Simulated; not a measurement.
## BP (honeycomb monolayer): converging the G0W0 gap

Wanted: a G0W0 gap for BP (honeycomb monolayer) that is converged in bands and cutoff, or an estimate of the limit.

Method: G0W0 on PBE, plane waves, PAW; PAW set soft_1.

## 1. Set-up

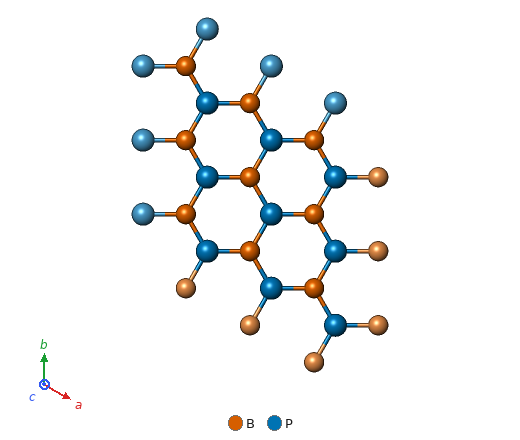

Start, viewed from above; boron orange, phosphorus blue. 3×3×1 cells are drawn. Some periodic images of atoms are drawn too.

The cell holds 2 atoms: 1 B and 1 P. Cell: a = 3.206 Å, b = 3.206 Å, c = 23.200 Å, α = 90.0°, β = 90.0°, γ = 120.0°. Vacuum lies along c.

The structure was relaxed with PBE-D3(BJ). The runs that relaxed it are not among those shown. The Coulomb interaction is cut off across the vacuum.

## 2. 101 empty bands, screening to 36 eV

Now the one-shot GW correction: screening in the RPA, then the self-energy of the levels asked for. This step takes PAW set soft_1 files.

Contents of input.yaml:

```yaml
crystal:
  lattice:
    - [3.2058429119, 0.0, 0.0]
    - [-1.602921456, 2.7763414023, 0.0]
    - [0.0, 0.0, 23.2]
  atoms:
    - { symbol: B, position: [0.3333333333, 0.6666666667, 0.5] }
    - { symbol: P, position: [0.6666666667, 0.3333333333, 0.5] }
  periodic: [true, true, false]
kpoints:
  mp_grid: { grid: [6, 6, 1] }
hamiltonian:
  xc: pbe
  pseudopotentials: { kind: paw, paw: { folder: soft_1 } }
scf:
  occupations: { method: fixed }
gw:
  n_empty_bands: 101
  ecut_chi: 36
  qp_bands: [v2, c2]
  qp_kpoints: band_edges
  screening: { model: contour_deformation }
```

Started as:

```
> dft run input.yaml --threads 8 --pin off --max-ram 17510MiB --backend cpu --events-out ev --progress --plain --runs-dir out
```

Numbers of over 12 decimals in the logs are rounded to 6 here.

What it wrote:

```text
Engine: dft, aarch64-unknown-linux-gnu
Pseudopotentials: kind: paw
Pseudopotential: B, paw, valence charge 3, recommended cutoff 420 eV (normal), soft_1/B.paw
Pseudopotential: P, paw, valence charge 5, recommended cutoff 420 eV (normal), soft_1/P.paw
Functional definition: PBE
  parameter kappa = 0.804
  parameter beta = 0.066725
  exchange = pbe_x(kappa = kappa, mu = beta*pi^2/3)
  correlation = pbe_c(beta = beta)
Crystal: 2 atoms, lattice volume = 206.492 Å³
Basis set: ecut = 420 eV, 4085 PW (Γ)
Bands: 8, of which v1, the nominal top of the filled ones, is band 4 counted from 1 (3 counted from 0)
Symmetry: 12 space group operations
Space group: P-6m2 (ITA 187), of the structure as read, at distance tolerance 5.9e-5 Å
k-points: 7 of 36 (time reversal used)
Non-local potential: B, projectors of the file, l = 0: 2, l = 1: 2, l = 2: 1
Non-local potential: P, projectors of the file, l = 0: 2, l = 1: 2, l = 2: 1
PAW form: soft (Blöchl's): semilocal exchange-correlation on the pseudo side does not see the compensation charge
PAW one-centre angular grid: B, 110 points (default); XC on 64 Gauss nodes
PAW one-centre angular grid: P, 110 points (default); XC on 64 Gauss nodes
Initial density: superposition of atomic densities (neutral atoms: chi_scale 0, normalization atom)
Initial wavefunctions: pseudopotential atomic-orbital guess
Functional: x = pbe(κ = 0.804, μ = 0.219515), c = pbe(β = 0.066725)
SCF iter   1: F=—  HF=-912.486080 eV  |F-HF|=—  |Δ(HF+E_count)|=         —  Δρ=3.09e-2  dr2=2.37e0  ethr=3.10e-3  ⟨swp⟩=7.6  Hψ=518  notcnv=0  defer=13
preconditioner: auto → none  [insulator: Δε(μ)=0.018 eV  Ē_g=12.017 eV  n_scr=10 (ndim 8)  ℏωp=7.3 eV  f_vac=0.766  ε∞_Penn≈1.4]
SCF iter   2: F=—  HF=-911.737651 eV  |F-HF|=—  |Δ(HF+E_count)|=   7.48e-1  Δρ=1.18e-2  dr2=2.45e-1  ethr=3.10e-3  ⟨swp⟩=3.9  Hψ=197  notcnv=0  defer=13
SCF iter   3: F=—  HF=-911.678660 eV  |F-HF|=—  |Δ(HF+E_count)|=   5.90e-2  Δρ=4.67e-3  dr2=2.78e-2  ethr=3.06e-3  ⟨swp⟩=3.1  Hψ=141  notcnv=0  defer=12
SCF iter   4: F=—  HF=-911.673832 eV  |F-HF|=—  |Δ(HF+E_count)|=   4.83e-3  Δρ=1.10e-3  dr2=1.42e-3  ethr=3.48e-4  ⟨swp⟩=3.4  Hψ=113  notcnv=0  defer=13
SCF iter   5: F=—  HF=-911.673838 eV  |F-HF|=—  |Δ(HF+E_count)|=   6.24e-6  Δρ=7.74e-5  dr2=8.03e-6  ethr=1.77e-5  ⟨swp⟩=3.6  Hψ=109  notcnv=0  defer=14
SCF iter   6: F=—  HF=-911.673840 eV  |F-HF|=—  |Δ(HF+E_count)|=   1.24e-6  Δρ=2.43e-5  dr2=5.91e-7  ethr=1.00e-7  ⟨swp⟩=3.6  Hψ=114  notcnv=0  defer=13
SCF iter   7: F=-911.673840 eV  HF=-911.673840 eV  |F-HF|=1.18e-9  |Δ(HF+E_count)|=   3.34e-7  Δρ=1.98e-6  dr2=9.96e-9  ethr=1.25e-9  ⟨swp⟩=12.9  Hψ=513  notcnv=0
SCF 1 converged in 7 iterations: F = -911.673840 eV  dr2 = 9.96e-9
  greatest PAW one-centre occupation: 0.767 electrons in one spin orbital (limit 2), on the P atom at site 1 (counted from 0), in its partial waves of l = 0
NSCF: frozen V_eff on 7 k-points
G₀W₀ screening: q 1/7
[... further progress lines ...]
SCF converged after 7 iterations
Free energy (F): -911.673840 eV
Harris-Foulkes:  -911.673840 eV  (|F-HF|=1.18e-9)
Internal energy: -911.673840 eV  (E = F + TS)
E sigma→0 (E₀):  -911.673840 eV
Fermi energy:    -5.102036 eV
--- Per-component energies (eV) ---
  E_band       = -89.132063
  E_kinetic    = 117.751907
  E_local      = -3440.690937  (includes V_loc(G=0)·N_el)
  E_nonlocal   = 40.732243
  E_hartree    = 1650.994216
  E_xc         = -105.074685
  E_vxc        = -98.603811  (∫ρ·V_xc dr)
  E_paw        = -636.411473  (= ΣΔE_a)
  E_vpaw       = -10.307464  (= ΣTr[D̂ρ^β])
  E_aug_tail   = 0.000005  (compensation charges beyond the density's cutoff)
  E_ewald      = 1461.024884
  E_smearing   = -0.000000  (= −TS)
  E_closure    = 0.000000  (closes the sum)
  Σ components = -911.673840   (vs F -911.673840, Δ=0.00e0)
--- Band table (eV; the first three rows and the last of 7) ---
  k-point 0: bands = ["-18.8270", "-9.2780", "-6.7719", "-6.7719", "-1.3628 (-1.3630°)", "-0.4422", "-0.4422", "-0.2351"]
  k-point 1: bands = ["-18.4060", "-8.8202", "-8.5721", "-7.4510", "-1.1490 (-1.1490°)", "-0.7523 (-0.7525°)", "0.2927", "1.0168"]
  k-point 2: bands = ["-17.2094", "-11.5804", "-8.3984", "-7.5111", "-1.9285", "-1.5728", "0.7233", "1.8849"]
  k-point 6: bands = ["-15.3746", "-13.0416", "-11.4057", "-5.1020", "-4.2295", "1.2646", "2.1874", "3.3514"]
  ° read free of the cell's end (the report's vacuum.weakly_bound_levels)
--- G₀W₀: contour deformation, 6 samples at zero and on the imaginary axis and 2 off it, 36 q-points, 101 empty bands' worth ---
  eigenvalues of the whole cell's RPA ε∞ on this k-mesh (on a slab, of 1 + 4πα/V) = 1.1059, 7.5490, 7.5490; static W/v taken at q = 0 is 0.378799
  gw.qp_kpoints: band_edges: 5 of 7 stored k-points solved, in 1 pass; an edge of the gap read off the rows below is read off those points alone
    valence top: of the k-points left out ik 5 came nearest to being solved in a further pass, in band 4 (counted from 1, as in the quasiparticle table): it holds the edge there only if its correction is more favourable than any solved in that band by at least 1.189 eV; those differ by 0.183 eV
    conduction bottom: of the k-points left out ik 5 came nearest to being solved in a further pass, in band 5 (counted from 1, as in the quasiparticle table): it holds the edge there only if its correction is more favourable than any solved in that band by at least 0.678 eV; those differ by 0.649 eV
  `?` marks the rows in doubt; gw_qp.tsv's column doubts and the gw_qp event give each row's grounds
    ik  band        ε_KS         Σx   Σc(E_QP)       V_xc       Z   E_QP_lin       E_QP  E_QP is
     0     3     -6.7719   -17.7792     2.7103   -15.1571  0.6196    -6.6847    -6.6836  root
     0     4     -6.7719   -17.7792     2.7103   -15.1571  0.6196    -6.6847    -6.6836  root
     0     5     -1.3628    -1.6739    -2.5195    -4.2264  0.6984    -1.3299    -1.3300  root
     0     6     -0.4422    -7.7302    -4.7513   -13.2356  0.6104     0.4738     0.3119  root ?
     1     3     -8.5721   -18.1923     3.3239   -14.8831  0.5860    -8.5574    -8.5573  root ?
     1     4     -7.4510   -17.7598     2.8944   -14.9123  0.6110    -7.4044    -7.4041  root
     1     5     -1.1490    -6.7045    -4.2473   -11.6028  0.6259    -0.3998    -0.4980  root
     1     6     -0.7523    -2.4896    -2.7837    -5.4189  0.6851    -0.6039    -0.6068  root
     2     3     -8.3984   -17.9552     3.2540   -14.6998  0.5942    -8.3998    -8.3998  root ?
     2     4     -7.5111   -14.0224     2.4985   -11.4295  0.5564    -7.6070    -7.6055  root ?
     2     5     -1.9285    -7.7153    -4.3625   -12.7592  0.6256    -1.1355    -1.2471  root ?
     2     6     -1.5728    -6.7955    -4.3992   -11.7021  0.5536    -1.0292    -1.0654  root ?
     3     3     -8.7673   -18.0622     3.4031   -14.6404  0.5930    -8.7860    -8.7859  root ?
     3     4     -6.1685   -13.6955     1.6312   -12.0256  0.6057    -6.2075    -6.2073  root
     3     5     -3.6461    -7.1448    -3.2692   -10.8958  0.6251    -3.1213    -3.1645  root
     3     6     -2.2534    -7.7572    -4.2880   -12.7083  0.6257    -1.4876    -1.5903  root ?
     6     3    -11.4057   -17.5920     4.3000   -13.2489  0.5103   -11.4492   -11.4488  root ?
     6     4     -5.1020   -13.7058     0.9984   -12.7398  0.6222    -5.0697    -5.0695  root
     6     5     -4.2295    -7.4957    -3.0168   -11.0245  0.6233    -3.6665    -3.7175  root
     6     6      1.2646    -3.4221    -4.0355    -7.7822  0.7009     1.6050     1.5892  root
```

Run time: 4.9 s. Hardware: 8 threads of Arm Neoverse V1, shared host; peak memory 0.92 GiB.

The column dr2 measures how far the density is from self-consistency, as an energy; F and HF (Harris–Foulkes) agree once it is small.

This step gave:

- bands summed: 105
- plane waves in the screening matrix: 113
- q-points in the mesh: 36
- G0W0 gap on the mesh: 1.352 eV
- k of the valence top: 0.3333, 0.3333, 0
- k of the conduction bottom: 0.3333, 0.3333, 0
- starting gap on the mesh: 0.8725 eV
- Z at the valence top: 0.6222
- Z at the conduction bottom: 0.6233
- least direct G0W0 gap on the computed points: 1.352 eV

The gap on the mesh goes from 0.87 eV to 1.35 eV, a correction of +0.48 eV. Between the two edge states, bare exchange in place of the xc potential would open the gap by 4.49 eV, and correlation takes back 4.02 eV.

## 3. 245 empty bands, screening to 65 eV

Bands and screening cutoff are moved together, since each hides the error of the other.

input.yaml: that of step 2 with these lines changed.

```diff
@@ -16,5 +16,6 @@
   occupations: { method: fixed }
+  convergence: { dr2_threshold: 1.0e-10 }
 gw:
-  n_empty_bands: 101
-  ecut_chi: 36
+  n_empty_bands: 245
+  ecut_chi: 65.0
   qp_bands: [v2, c2]
```

What it wrote:

```text
[...]
Crystal: 2 atoms, lattice volume = 206.492 Å³
Basis set: ecut = 420 eV, 4085 PW (Γ)
Bands: 8, of which v1, the nominal top of the filled ones, is band 4 counted from 1 (3 counted from 0)
Symmetry: 12 space group operations
[...]
k-points: 7 of 36 (time reversal used)
[...]
SCF iter   1: F=—  HF=-912.486080 eV  |F-HF|=—  |Δ(HF+E_count)|=         —  Δρ=3.09e-2  dr2=2.37e0  ethr=3.10e-3  ⟨swp⟩=7.6  Hψ=518  notcnv=0  defer=13
[...]
SCF iter   9: F=-911.673840 eV  HF=-911.673840 eV  |F-HF|=9.66e-12  |Δ(HF+E_count)|=  1.47e-10  Δρ=1.08e-7  dr2=2.16e-11  ethr=1.25e-12  ⟨swp⟩=12.1  Hψ=478  notcnv=0
SCF 1 converged in 9 iterations: F = -911.673840 eV  dr2 = 2.16e-11
[...]
NSCF: frozen V_eff on 7 k-points
G₀W₀ screening: q 1/7
[... further progress lines ...]
SCF converged after 9 iterations
Free energy (F): -911.673840 eV
[...]
Internal energy: -911.673840 eV  (E = F + TS)
E sigma→0 (E₀):  -911.673840 eV
Fermi energy:    -5.101863 eV
[...]
--- Band table (eV; the first three rows and the last of 7) ---
[...]
° read free of the cell's end (the report's vacuum.weakly_bound_levels)
[...]
bands read: the sum over 249 bands ends inside a degenerate multiplet in 1 slot, whose members it reads at an even weight; the widest, k=0: bands 249 to 250 (counted from 1) at 1/2 each
[...]
0     3     -6.7717   -17.7791     2.4234   -15.1572  0.6150    -6.9758    -6.9702  root
     0     4     -6.7717   -17.7791     2.4234   -15.1572  0.6150    -6.9758    -6.9702  root
     0     5     -1.3628    -1.6738    -2.5560    -4.2261  0.6976    -1.3665    -1.3665  root
     0     6     -0.4420    -7.7302    -4.9183   -13.2356  0.6064     0.2218     0.1451  root
     1     3     -8.5719   -18.1922     3.0888   -14.8831  0.5769    -8.8006    -8.7922  root ?
     1     4     -7.4507   -17.7598     2.6253   -14.9123  0.6070    -7.6804    -7.6729  root
     1     5     -1.1488    -6.7039    -4.4096   -11.6018  0.6216    -0.6146    -0.6606  root
     1     6     -0.7523    -2.4902    -2.8434    -5.4197  0.6838    -0.6653    -0.6662  root
     2     3     -8.3982   -17.9552     3.0036   -14.6998  0.5910    -8.6592    -8.6500  root ?
     2     4     -7.5109   -14.0224     2.3480   -11.4295  0.5504    -7.7676    -7.7558  root ?
     2     5     -1.9282    -7.7153    -4.5240   -12.7592  0.6206    -1.3560    -1.4084  root
     2     6     -1.5726    -6.7955    -4.6316   -11.7021  0.5428    -1.2890    -1.2976  root ?
     3     3     -8.7671   -18.0622     3.1576   -14.6404  0.5895    -9.0423    -9.0313  root ?
     3     4     -6.1684   -13.6955     1.4351   -12.0255  0.5978    -6.4119    -6.4032  root ?
     3     5     -3.6460    -7.1448    -3.4689   -10.8957  0.6202    -3.3520    -3.3639  root
     3     6     -2.2532    -7.7572    -4.4442   -12.7083  0.6176    -1.7027    -1.7464  root
     6     3    -11.4055   -17.5920     4.1318   -13.2488  0.5075   -11.6273   -11.6168  root ?
     6     4     -5.1019   -13.7057     0.7772   -12.7398  0.6158    -5.2953    -5.2906  root
     6     5     -4.2294    -7.4957    -3.2317   -11.0244  0.6180    -3.9192    -3.9323  root
     6     6      1.2648    -3.4221    -4.1925    -7.7821  0.6757     1.4344     1.4322  root
```

It took 18 s on 8 threads; peak memory 2.2 GiB.

This step gave:

```yaml
bands_summed: 249
plane_waves_in_the_screening_matrix: 235
q_points_in_the_mesh: 36
g0w0_gap_on_the_mesh: 1.358 eV
k_of_the_valence_top: 0.3333, 0.3333, 0
k_of_the_conduction_bottom: 0.3333, 0.3333, 0
starting_gap_on_the_mesh: 0.8725 eV
z_at_the_valence_top: 0.6158
z_at_the_conduction_bottom: 0.6180
least_direct_g0w0_gap_on_the_computed_points: 1.358 eV
```

Against the run with 6×6×1 mesh, 101 empty bands, screening to 36 eV, PAW set soft_1 files, the gap moves by +0.006 eV.

## 4. Side by side

Times are wall times on 8 threads of Arm Neoverse V1, shared host, good to a factor of about two.

| mesh | files | frequency | bands summed | cutoff (eV) | start (eV) | G0W0 (eV) | time | host memory (GiB) |
| --- | --- | --- | --- | --- | --- | --- | --- | --- |
| 6×6×1 | PAW set soft_1 | contour deformation | 105 | 36 | 0.873 | 1.352 | 4.9 s | 0.92 |
| 6×6×1 | PAW set soft_1 | contour deformation | 249 | 65 | 0.873 | 1.358 | 18 s | 2.2 |

The parts of the quasiparticle energy at the two band edges (eV; QP = start + Σx + Σc − Vxc):

| run | edge | start | Σx | Σc | Vxc | Z | QP |
| --- | --- | --- | --- | --- | --- | --- | --- |
| 105 bands | valence top | -5.10 | -13.71 | 1.00 | -12.74 | 0.62 | -5.07 |
| 105 bands | conduction bottom | -4.23 | -7.50 | -3.02 | -11.02 | 0.62 | -3.72 |
| 249 bands | valence top | -5.10 | -13.71 | 0.78 | -12.74 | 0.62 | -5.29 |
| 249 bands | conduction bottom | -4.23 | -7.50 | -3.23 | -11.02 | 0.62 | -3.93 |

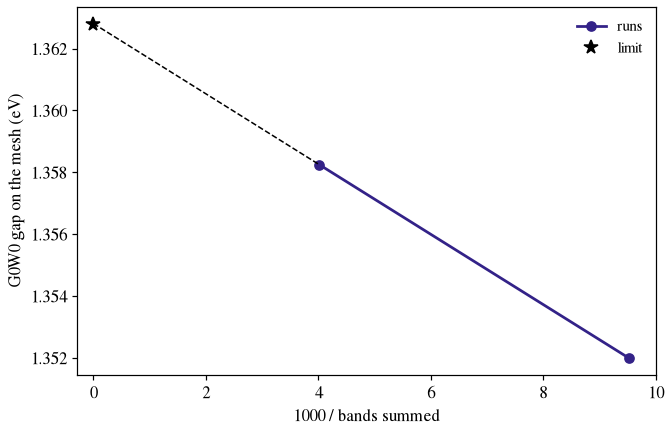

The gap against one over the number of bands; the dashed line carries the two highest rungs to the limit.

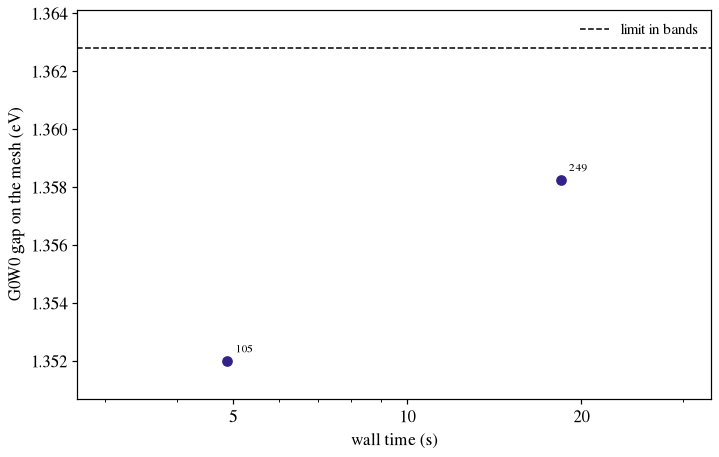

Result against wall time.

## 5. What came out

| Property | Result |
| --- | --- |
| 105 bands, 36 eV | 1.352 eV |
| 249 bands, 65 eV | 1.358 eV |
| estimated limit in bands and cutoff | 1.36 eV |
| mesh and start | 6×6×1, PBE |

In words: A line in one over the bands through the two rungs gives 1.36 eV, +0.005 eV from the top rung; with two points alone it is an unchecked estimate. The rungs stand 0.01 eV (105 bands) and 0.00 eV (249 bands) from it. From 105 to 249 bands the gap moves by +0.01 eV while the time grows 3.8-fold. Σc changes by −0.22 eV at the valence top and −0.21 eV at the conduction bottom, so the levels themselves move more than the gap between them. The mesh in the plane is coarse for a sheet; gap and any exciton binding can still move on denser ones.

[Paths, hosts, dates, memory and timing lines, banners, echoed tables and standing remarks are left out of the program output.]

[Logs are printed without paths, hosts, clocks, repeated set-up lines and the standing remarks that a program may print on its own settings, such as how far it seeks lower states.]

[Runs of the session that timed out or met a known fault of the program may be left out.]

[Cells called generated may have been cut or substituted from an entry of the Crystallography Open Database or the Materials Project.]

[Hosts, paths, dates, database ids (printed as entryN), source tags and the programs' standing remarks are cut or masked in the printed files.]
